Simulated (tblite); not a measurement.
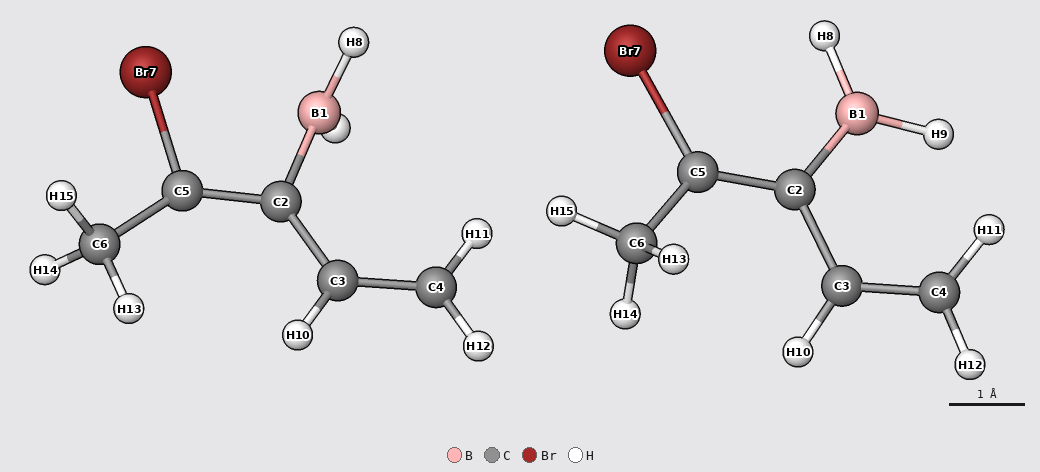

Two geometries of C$_{5}$H$_{8}$BBr, drawn at one scale. One is the start of a relaxation, the other its converged end. The picture is a ball-and-stick view, seen at a tilt.

The calculation used tblite 0.8.0, GFN2-xTB geometry optimisation, gas phase. 

> Which one is relaxed?

The left one is the relaxed one. Over 172 geometry steps the energy falls by 24.6 kJ/mol. H9 moves most after the best rigid fit: 1.29 Å. Largest moves by element: H 1.29 Å, Br 0.77 Å, C 0.44 Å, B 0.27 Å. Among the contacts that change: B1–Br7 3.222 → 2.391 Å, C2–C3 1.497 → 1.446 Å, C5–Br7 1.936 → 1.960 Å, C2–C5 1.356 → 1.334 Å. Among the angles between lasting bonds that change: C2–C5–Br7 122.4° → 107.3°, B1–C2–C5 121.2° → 106.4°, C2–C5–C6 122.3° → 136.3°. Groups turn about B1–C2 by about 85°, C5–C6 by about 55°, C2–C3 by about 30°.

Timing: the GFN2-xTB geometry optimisation behind this (15 atoms in its input) needed 1.1 s of wall time on one thread of Arm Neoverse V1, with a peak memory of 0.18 GiB. The host was shared with other jobs.
